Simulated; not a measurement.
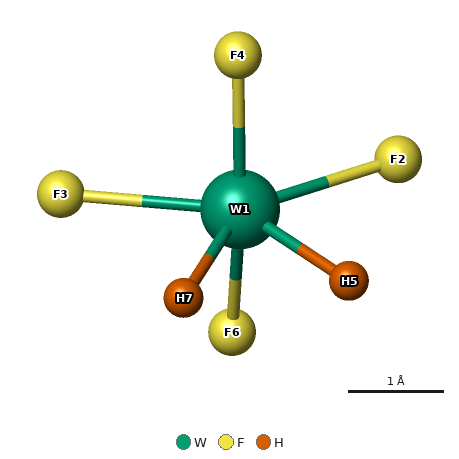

*The starting structure (ball-and-stick view, seen at a tilt; atoms are numbered from 1 in the order of the input). Sticks mark near contacts.*

Bond lengths as drawn: F–W 1.84 to 1.90 Å and H–W 1.68 Å.

# Molecular dynamics, with input and output: WH2F4 (part 1 of 2)

The run: molecular dynamics of WH2F4. Method and program: RKS B3LYP-D4/def2-SVP.

It belongs to a series of runs on one base structure; here: dynamics from the start. Figures and captions count atoms from 1; the log counts them from 0 in places.

## What the program printed
```
Engine: dft, aarch64-unknown-linux-gnu
Functional definition: B3LYP
  parameter a0 = 0.2
  parameter ax = 0.72
  parameter ac = 0.81
  exchange = (1 - a0 - ax)*slater_x + ax*b88_x + a0*exact_x
  correlation = (1 - ac)*vwn_rpa_c + ac*lyp_c
1026 factors; integrals over basis functions are off by at most 5.6e-4 eV
mean field evaluation 1: about -12712.6074 eV, gradient 7.1e1 eV
mean field evaluation 2: about -12636.6222 eV, gradient 2.2e2 eV
mean field evaluation 4: about -12721.4327 eV, gradient 8.2e0 eV
mean field evaluation 8: about -12721.6113 eV, gradient 3.5e-1 eV
mean field evaluation 16: about -12721.6116 eV, gradient 1.4e-5 eV
mean field -12721.61159711 eV, -467.5106031757 hartree, gradient 1.2e-5 eV, S^2 0.000000; 0 other end points of the search recorded, 0 dependent functions left out
the calculation of the forces begins
reference -12721.61190041 eV, -467.5106143219 hartree; 26, 26 occupied and 72, 72 virtual orbitals, 1026 factors
md step     0: t =     0.00 fs  T =   428.6 K  F+E_penalty+E_count = -12721.81794599 eV  E_kin = 0.387780 eV  (32 SCF iters)
these checks for a lower state are left out or cut short: starts, cluster_reference, orbital_swaps, neighbouring_geometries, increment
1026 factors; integrals over basis functions are off by at most 5.9e-4 eV
mean field -12721.60800878 eV, -467.5104713070 hartree, gradient 2.5e-5 eV, S^2 0.000000; 0 other end points of the search recorded, 0 dependent functions left out
the calculation of the forces begins
reference -12721.60831200 eV, -467.5104824502 hartree; 26, 26 occupied and 72, 72 virtual orbitals, 1026 factors
md step     1: t =     0.50 fs  T =   388.6 K  F+E_penalty+E_count = -12721.81454872 eV  E_kin = 0.351625 eV  (34 SCF iters, 11 dispersion substeps)
[... from here on the SCF iterations and repeated set-up lines of each step are left out, up to the last step ...]
md step     2: t =     1.00 fs  T =   346.2 K  F+E_penalty+E_count = -12721.80461874 eV  E_kin = 0.313275 eV  (34 SCF iters, 11 dispersion substeps)
md step     3: t =     1.50 fs  T =   315.9 K  F+E_penalty+E_count = -12721.78925445 eV  E_kin = 0.285861 eV  (34 SCF iters, 11 dispersion substeps)
md step     4: t =     2.00 fs  T =   323.0 K  F+E_penalty+E_count = -12721.77032771 eV  E_kin = 0.292260 eV  (34 SCF iters, 11 dispersion substeps)
md step     5: t =     2.50 fs  T =   314.8 K  F+E_penalty+E_count = -12721.74961252 eV  E_kin = 0.284796 eV  (35 SCF iters, 11 dispersion substeps)
md step     6: t =     3.00 fs  T =   307.4 K  F+E_penalty+E_count = -12721.73075740 eV  E_kin = 0.278156 eV  (35 SCF iters, 11 dispersion substeps)
md step     7: t =     3.50 fs  T =   297.1 K  F+E_penalty+E_count = -12721.71886942 eV  E_kin = 0.268833 eV  (35 SCF iters, 11 dispersion substeps)
md step     8: t =     4.00 fs  T =   259.9 K  F+E_penalty+E_count = -12721.71757652 eV  E_kin = 0.235149 eV  (36 SCF iters, 11 dispersion substeps)
md step     9: t =     4.50 fs  T =   312.7 K  F+E_penalty+E_count = -12721.72683127 eV  E_kin = 0.282972 eV  (36 SCF iters, 11 dispersion substeps)
md step    10: t =     5.00 fs  T =   316.3 K  F+E_penalty+E_count = -12721.74195722 eV  E_kin = 0.286162 eV  (35 SCF iters, 11 dispersion substeps)
md step    11: t =     5.50 fs  T =   338.6 K  F+E_penalty+E_count = -12721.75930939 eV  E_kin = 0.306331 eV  (35 SCF iters, 11 dispersion substeps)
md step    12: t =     6.00 fs  T =   335.7 K  F+E_penalty+E_count = -12721.77748209 eV  E_kin = 0.303764 eV  (35 SCF iters, 11 dispersion substeps)
md step    13: t =     6.50 fs  T =   366.5 K  F+E_penalty+E_count = -12721.79324631 eV  E_kin = 0.331621 eV  (37 SCF iters, 11 dispersion substeps)
md step    14: t =     7.00 fs  T =   373.8 K  F+E_penalty+E_count = -12721.80377744 eV  E_kin = 0.338263 eV  (37 SCF iters, 11 dispersion substeps)
md step    15: t =     7.50 fs  T =   402.3 K  F+E_penalty+E_count = -12721.80835111 eV  E_kin = 0.363969 eV  (37 SCF iters, 11 dispersion substeps)
md step    16: t =     8.00 fs  T =   415.0 K  F+E_penalty+E_count = -12721.80754698 eV  E_kin = 0.375524 eV  (37 SCF iters, 11 dispersion substeps)
md step    17: t =     8.50 fs  T =   420.2 K  F+E_penalty+E_count = -12721.80168833 eV  E_kin = 0.380230 eV  (37 SCF iters, 11 dispersion substeps)
md step    18: t =     9.00 fs  T =   404.1 K  F+E_penalty+E_count = -12721.79188309 eV  E_kin = 0.365682 eV  (31 SCF iters, 11 dispersion substeps)
md step    19: t =     9.50 fs  T =   374.2 K  F+E_penalty+E_count = -12721.78085018 eV  E_kin = 0.338543 eV  (36 SCF iters, 11 dispersion substeps)
md step    20: t =    10.00 fs  T =   340.1 K  F+E_penalty+E_count = -12721.77142736 eV  E_kin = 0.307755 eV  (35 SCF iters, 11 dispersion substeps)
md step    21: t =    10.50 fs  T =   375.9 K  F+E_penalty+E_count = -12721.76337356 eV  E_kin = 0.340142 eV  (35 SCF iters, 11 dispersion substeps)
md step    22: t =    11.00 fs  T =   411.9 K  F+E_penalty+E_count = -12721.75723603 eV  E_kin = 0.372720 eV  (38 SCF iters, 11 dispersion substeps)
md step    23: t =    11.50 fs  T =   433.0 K  F+E_penalty+E_count = -12721.75457879 eV  E_kin = 0.391748 eV  (37 SCF iters, 11 dispersion substeps)
md step    24: t =    12.00 fs  T =   460.8 K  F+E_penalty+E_count = -12721.75617796 eV  E_kin = 0.416964 eV  (37 SCF iters, 11 dispersion substeps)
md step    25: t =    12.50 fs  T =   462.1 K  F+E_penalty+E_count = -12721.76150734 eV  E_kin = 0.418082 eV  (37 SCF iters, 11 dispersion substeps)
md step    26: t =    13.00 fs  T =   437.0 K  F+E_penalty+E_count = -12721.77000638 eV  E_kin = 0.395392 eV  (38 SCF iters, 11 dispersion substeps)
md step    27: t =    13.50 fs  T =   437.1 K  F+E_penalty+E_count = -12721.78122619 eV  E_kin = 0.395515 eV  (37 SCF iters, 11 dispersion substeps)
md step    28: t =    14.00 fs  T =   470.8 K  F+E_penalty+E_count = -12721.79470523 eV  E_kin = 0.425989 eV  (35 SCF iters, 11 dispersion substeps)
md step    29: t =    14.50 fs  T =   488.5 K  F+E_penalty+E_count = -12721.80914632 eV  E_kin = 0.442036 eV  (34 SCF iters, 11 dispersion substeps)
md step    30: t =    15.00 fs  T =   496.8 K  F+E_penalty+E_count = -12721.82200458 eV  E_kin = 0.449480 eV  (35 SCF iters, 11 dispersion substeps)
md step    31: t =    15.50 fs  T =   546.3 K  F+E_penalty+E_count = -12721.83199711 eV  E_kin = 0.494348 eV  (34 SCF iters, 11 dispersion substeps)
md step    32: t =    16.00 fs  T =   546.0 K  F+E_penalty+E_count = -12721.83661639 eV  E_kin = 0.494003 eV  (35 SCF iters, 11 dispersion substeps)
md step    33: t =    16.50 fs  T =   572.2 K  F+E_penalty+E_count = -12721.83514748 eV  E_kin = 0.517769 eV  (35 SCF iters, 11 dispersion substeps)
md step    34: t =    17.00 fs  T =   564.2 K  F+E_penalty+E_count = -12721.82766627 eV  E_kin = 0.510471 eV  (35 SCF iters, 11 dispersion substeps)
md step    35: t =    17.50 fs  T =   569.5 K  F+E_penalty+E_count = -12721.81460130 eV  E_kin = 0.515276 eV  (35 SCF iters, 11 dispersion substeps)
md step    36: t =    18.00 fs  T =   525.3 K  F+E_penalty+E_count = -12721.79818579 eV  E_kin = 0.475296 eV  (31 SCF iters, 11 dispersion substeps)
md step    37: t =    18.50 fs  T =   499.8 K  F+E_penalty+E_count = -12721.78090464 eV  E_kin = 0.452239 eV  (35 SCF iters, 11 dispersion substeps)
md step    38: t =    19.00 fs  T =   506.7 K  F+E_penalty+E_count = -12721.76534969 eV  E_kin = 0.458453 eV  (34 SCF iters, 11 dispersion substeps)
md step    39: t =    19.50 fs  T =   491.1 K  F+E_penalty+E_count = -12721.75622614 eV  E_kin = 0.444337 eV  (34 SCF iters, 11 dispersion substeps)
md step    40: t =    20.00 fs  T =   452.6 K  F+E_penalty+E_count = -12721.75622777 eV  E_kin = 0.409527 eV  (35 SCF iters, 11 dispersion substeps)
md step    41: t =    20.50 fs  T =   462.2 K  F+E_penalty+E_count = -12721.76325010 eV  E_kin = 0.418195 eV  (35 SCF iters, 11 dispersion substeps)
md step    42: t =    21.00 fs  T =   464.0 K  F+E_penalty+E_count = -12721.77444342 eV  E_kin = 0.419854 eV  (34 SCF iters, 11 dispersion substeps)
md step    43: t =    21.50 fs  T =   482.3 K  F+E_penalty+E_count = -12721.78817496 eV  E_kin = 0.436420 eV  (35 SCF iters, 11 dispersion substeps)
md step    44: t =    22.00 fs  T =   476.4 K  F+E_penalty+E_count = -12721.80302885 eV  E_kin = 0.431025 eV  (35 SCF iters, 11 dispersion substeps)
md step    45: t =    22.50 fs  T =   487.1 K  F+E_penalty+E_count = -12721.81593339 eV  E_kin = 0.440718 eV  (35 SCF iters, 11 dispersion substeps)
md step    46: t =    23.00 fs  T =   507.0 K  F+E_penalty+E_count = -12721.82316201 eV  E_kin = 0.458765 eV  (35 SCF iters, 11 dispersion substeps)
md step    47: t =    23.50 fs  T =   555.3 K  F+E_penalty+E_count = -12721.82262233 eV  E_kin = 0.502464 eV  (35 SCF iters, 11 dispersion substeps)
md step    48: t =    24.00 fs  T =   541.6 K  F+E_penalty+E_count = -12721.81405343 eV  E_kin = 0.490057 eV  (36 SCF iters, 11 dispersion substeps)
md step    49: t =    24.50 fs  T =   525.0 K  F+E_penalty+E_count = -12721.79906153 eV  E_kin = 0.475034 eV  (35 SCF iters, 11 dispersion substeps)
md step    50: t =    25.00 fs  T =   475.3 K  F+E_penalty+E_count = -12721.78016986 eV  E_kin = 0.430074 eV  (35 SCF iters, 11 dispersion substeps)
md step    51: t =    25.50 fs  T =   422.8 K  F+E_penalty+E_count = -12721.75865551 eV  E_kin = 0.382588 eV  (35 SCF iters, 11 dispersion substeps)
md step    52: t =    26.00 fs  T =   420.9 K  F+E_penalty+E_count = -12721.73530834 eV  E_kin = 0.380795 eV  (35 SCF iters, 11 dispersion substeps)
md step    53: t =    26.50 fs  T =   432.5 K  F+E_penalty+E_count = -12721.71223821 eV  E_kin = 0.391363 eV  (35 SCF iters, 11 dispersion substeps)
md step    54: t =    27.00 fs  T =   432.5 K  F+E_penalty+E_count = -12721.69061472 eV  E_kin = 0.391294 eV  (30 SCF iters, 11 dispersion substeps)
md step    55: t =    27.50 fs  T =   441.2 K  F+E_penalty+E_count = -12721.67268364 eV  E_kin = 0.399231 eV  (34 SCF iters, 11 dispersion substeps)
md step    56: t =    28.00 fs  T =   428.2 K  F+E_penalty+E_count = -12721.66071017 eV  E_kin = 0.387432 eV  (35 SCF iters, 11 dispersion substeps)
md step    57: t =    28.50 fs  T =   384.2 K  F+E_penalty+E_count = -12721.65501397 eV  E_kin = 0.347587 eV  (35 SCF iters, 11 dispersion substeps)
md step    58: t =    29.00 fs  T =   379.7 K  F+E_penalty+E_count = -12721.65592064 eV  E_kin = 0.343519 eV  (35 SCF iters, 11 dispersion substeps)
md step    59: t =    29.50 fs  T =   392.0 K  F+E_penalty+E_count = -12721.66438827 eV  E_kin = 0.354674 eV  (34 SCF iters, 11 dispersion substeps)
md step    60: t =    30.00 fs  T =   403.1 K  F+E_penalty+E_count = -12721.67928710 eV  E_kin = 0.364703 eV  (34 SCF iters, 11 dispersion substeps)
md step    61: t =    30.50 fs  T =   424.1 K  F+E_penalty+E_count = -12721.69772710 eV  E_kin = 0.383699 eV  (34 SCF iters, 11 dispersion substeps)
md step    62: t =    31.00 fs  T =   451.7 K  F+E_penalty+E_count = -12721.71755247 eV  E_kin = 0.408665 eV  (34 SCF iters, 11 dispersion substeps)
md step    63: t =    31.50 fs  T =   471.2 K  F+E_penalty+E_count = -12721.73534398 eV  E_kin = 0.426370 eV  (34 SCF iters, 11 dispersion substeps)
md step    64: t =    32.00 fs  T =   482.0 K  F+E_penalty+E_count = -12721.74790190 eV  E_kin = 0.436113 eV  (34 SCF iters, 11 dispersion substeps)
md step    65: t =    32.50 fs  T =   465.8 K  F+E_penalty+E_count = -12721.75273126 eV  E_kin = 0.421469 eV  (34 SCF iters, 11 dispersion substeps)
md step    66: t =    33.00 fs  T =   468.1 K  F+E_penalty+E_count = -12721.74889200 eV  E_kin = 0.423565 eV  (34 SCF iters, 11 dispersion substeps)
md step    67: t =    33.50 fs  T =   448.8 K  F+E_penalty+E_count = -12721.73684537 eV  E_kin = 0.406114 eV  (33 SCF iters, 11 dispersion substeps)
md step    68: t =    34.00 fs  T =   455.2 K  F+E_penalty+E_count = -12721.71818425 eV  E_kin = 0.411880 eV  (34 SCF iters, 11 dispersion substeps)
md step    69: t =    34.50 fs  T =   429.3 K  F+E_penalty+E_count = -12721.69592560 eV  E_kin = 0.388441 eV  (34 SCF iters, 11 dispersion substeps)
md step    70: t =    35.00 fs  T =   393.8 K  F+E_penalty+E_count = -12721.67370146 eV  E_kin = 0.356323 eV  (34 SCF iters, 11 dispersion substeps)
md step    71: t =    35.50 fs  T =   360.8 K  F+E_penalty+E_count = -12721.65631915 eV  E_kin = 0.326494 eV  (34 SCF iters, 11 dispersion substeps)
md step    72: t =    36.00 fs  T =   341.2 K  F+E_penalty+E_count = -12721.64817553 eV  E_kin = 0.308720 eV  (29 SCF iters, 11 dispersion substeps)
md step    73: t =    36.50 fs  T =   329.1 K  F+E_penalty+E_count = -12721.64966136 eV  E_kin = 0.297771 eV  (34 SCF iters, 11 dispersion substeps)
md step    74: t =    37.00 fs  T =   353.1 K  F+E_penalty+E_count = -12721.66100842 eV  E_kin = 0.319515 eV  (34 SCF iters, 11 dispersion substeps)
md step    75: t =    37.50 fs  T =   372.4 K  F+E_penalty+E_count = -12721.68080521 eV  E_kin = 0.336913 eV  (34 SCF iters, 11 dispersion substeps)
md step    76: t =    38.00 fs  T =   370.6 K  F+E_penalty+E_count = -12721.70288378 eV  E_kin = 0.335312 eV  (34 SCF iters, 11 dispersion substeps)
md step    77: t =    38.50 fs  T =   383.1 K  F+E_penalty+E_count = -12721.72302879 eV  E_kin = 0.346670 eV  (34 SCF iters, 11 dispersion substeps)
md step    78: t =    39.00 fs  T =   430.4 K  F+E_penalty+E_count = -12721.73901049 eV  E_kin = 0.389391 eV  (34 SCF iters, 11 dispersion substeps)
md step    79: t =    39.50 fs  T =   433.0 K  F+E_penalty+E_count = -12721.74760421 eV  E_kin = 0.391822 eV  (34 SCF iters, 11 dispersion substeps)
md step    80: t =    40.00 fs  T =   425.8 K  F+E_penalty+E_count = -12721.74872057 eV  E_kin = 0.385317 eV  (34 SCF iters, 11 dispersion substeps)
md step    81: t =    40.50 fs  T =   446.3 K  F+E_penalty+E_count = -12721.74346084 eV  E_kin = 0.403833 eV  (34 SCF iters, 11 dispersion substeps)
md step    82: t =    41.00 fs  T =   437.5 K  F+E_penalty+E_count = -12721.73242049 eV  E_kin = 0.395864 eV  (34 SCF iters, 11 dispersion substeps)
md step    83: t =    41.50 fs  T =   385.8 K  F+E_penalty+E_count = -12721.71740117 eV  E_kin = 0.349102 eV  (34 SCF iters, 11 dispersion substeps)
md step    84: t =    42.00 fs  T =   349.1 K  F+E_penalty+E_count = -12721.70151418 eV  E_kin = 0.315847 eV  (34 SCF iters, 11 dispersion substeps)
md step    85: t =    42.50 fs  T =   366.4 K  F+E_penalty+E_count = -12721.68536204 eV  E_kin = 0.331514 eV  (34 SCF iters, 11 dispersion substeps)
md step    86: t =    43.00 fs  T =   361.4 K  F+E_penalty+E_count = -12721.66940485 eV  E_kin = 0.326999 eV  (34 SCF iters, 11 dispersion substeps)
md step    87: t =    43.50 fs  T =   381.4 K  F+E_penalty+E_count = -12721.65788439 eV  E_kin = 0.345070 eV  (33 SCF iters, 11 dispersion substeps)
md step    88: t =    44.00 fs  T =   366.8 K  F+E_penalty+E_count = -12721.65051550 eV  E_kin = 0.331897 eV  (33 SCF iters, 11 dispersion substeps)
md step    89: t =    44.50 fs  T =   387.0 K  F+E_penalty+E_count = -12721.64676351 eV  E_kin = 0.350195 eV  (33 SCF iters, 11 dispersion substeps)
md step    90: t =    45.00 fs  T =   412.6 K  F+E_penalty+E_count = -12721.64754972 eV  E_kin = 0.373312 eV  (32 SCF iters, 11 dispersion substeps)
md step    91: t =    45.50 fs  T =   431.0 K  F+E_penalty+E_count = -12721.65209318 eV  E_kin = 0.389938 eV  (33 SCF iters, 11 dispersion substeps)
md step    92: t =    46.00 fs  T =   429.4 K  F+E_penalty+E_count = -12721.66061804 eV  E_kin = 0.388512 eV  (33 SCF iters, 11 dispersion substeps)
md step    93: t =    46.50 fs  T =   490.5 K  F+E_penalty+E_count = -12721.67189576 eV  E_kin = 0.443781 eV  (33 SCF iters, 11 dispersion substeps)
md step    94: t =    47.00 fs  T =   519.9 K  F+E_penalty+E_count = -12721.68367244 eV  E_kin = 0.470373 eV  (34 SCF iters, 11 dispersion substeps)
md step    95: t =    47.50 fs  T =   549.9 K  F+E_penalty+E_count = -12721.69306127 eV  E_kin = 0.497592 eV  (34 SCF iters, 11 dispersion substeps)
md step    96: t =    48.00 fs  T =   586.7 K  F+E_penalty+E_count = -12721.69799691 eV  E_kin = 0.530822 eV  (35 SCF iters, 11 dispersion substeps)
md step    97: t =    48.50 fs  T =   530.9 K  F+E_penalty+E_count = -12721.69652031 eV  E_kin = 0.480349 eV  (35 SCF iters, 11 dispersion substeps)
md step    98: t =    49.00 fs  T =   518.5 K  F+E_penalty+E_count = -12721.68765924 eV  E_kin = 0.469138 eV  (35 SCF iters, 11 dispersion substeps)
md step    99: t =    49.50 fs  T =   504.8 K  F+E_penalty+E_count = -12721.67067044 eV  E_kin = 0.456745 eV  (35 SCF iters, 11 dispersion substeps)
these checks for a lower state are left out or cut short: starts, cluster_reference, orbital_swaps, neighbouring_geometries, increment
1026 factors; integrals over basis functions are off by at most 3.2e-4 eV
mean field -12721.43998246 eV, -467.5042964538 hartree, gradient 1.9e-5 eV, S^2 0.000000; 0 other end points of the search recorded, 0 dependent functions left out
the calculation of the forces begins
reference -12721.44028476 eV, -467.5043075631 hartree; 26, 26 occupied and 72, 72 virtual orbitals, 1026 factors
1026 factors; integrals over basis functions are off by at most 3.2e-4 eV
mean field evaluation 832: about -12721.4400 eV, gradient 4.7e-5 eV
mean field -12721.43998246 eV, -467.5042964538 hartree, gradient 1.9e-5 eV, S^2 0.000000; 1 other end points of the search recorded, 0 dependent functions left out
the calculation of the forces begins
reference -12721.44028476 eV, -467.5043075631 hartree; 26, 26 occupied and 72, 72 virtual orbitals, 1026 factors
md step   100: t =    50.00 fs  T =   505.1 K  F+E_penalty+E_count = -12721.64637261 eV  E_kin = 0.456985 eV  (30 SCF iters, 11 dispersion substeps)
```

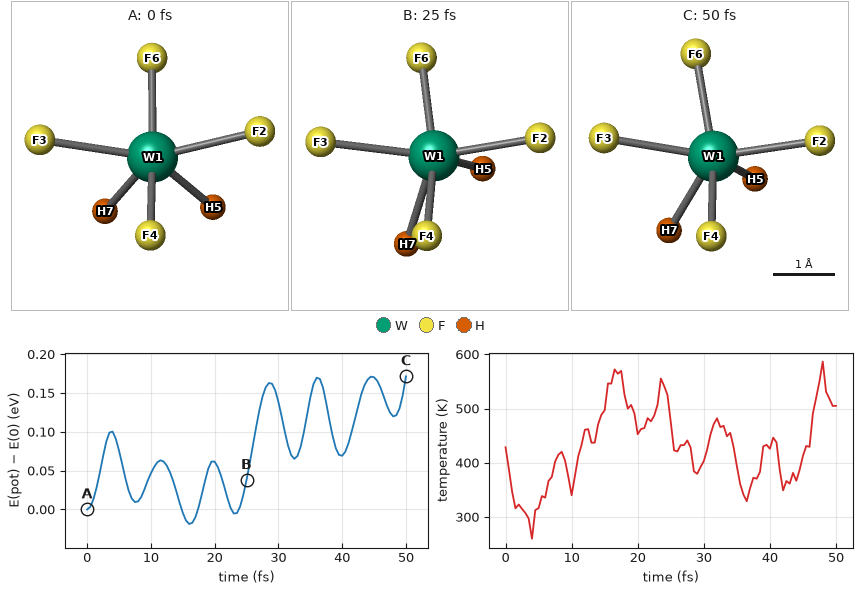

*Frames of the molecular dynamics (ball-and-stick, seen at a tilt) above the curves, on which the letters mark them.*

The trajectory kept here has 101 frames over 50 fs. The temperature starts at 429 K, ranges from 260 to 587 K and averages 429 K over the second half. The potential energy ends 0.172 eV above its first value. After an unweighted best fit of the last frame on the first, the root-mean-square displacement is 0.32 Å, and H5 has moved furthest (0.54 Å).

```
Total energy: -12721.64667491 eV, -467.5118922613 hartree
Atom 0 at     0.131570     0.033281     0.150789 Å, force     1.072199     0.132875     0.470533 eV/Å
Atom 1 at    -0.551806     0.345805     1.851158 Å, force    -0.292517    -0.114929     0.324052 eV/Å
Atom 2 at     1.578235    -0.203440    -0.946137 Å, force     1.473492     0.550085    -0.840874 eV/Å
Atom 3 at     0.450905     1.938158     0.187002 Å, force    -0.214525    -1.646355    -0.113448 eV/Å
Atom 4 at    -1.376500    -0.556622    -0.208971 Å, force    -0.370218    -0.160468     0.022569 eV/Å
Atom 5 at     0.547714    -1.807484     0.327048 Å, force    -0.817854     0.661969     0.751866 eV/Å
Atom 6 at    -0.403937     0.406953    -1.337986 Å, force    -0.850577     0.576824    -0.614698 eV/Å
Dipole moment:    -0.175373    -0.053050    -0.040085 e Å
```

Run time: a run of the B3LYP-D4/def2-SVP dynamics calculation behind this (7 atoms in its input) needed 7.9 min on 2 threads of Arm Neoverse N1, with a peak memory of 0.21 GiB. Command: `dft run input.yaml --threads 2 --pin off --max-ram 3072MiB --backend cpu --events-out ev --progress --plain --runs-dir out`. The host was shared with other jobs. The program was a development build.
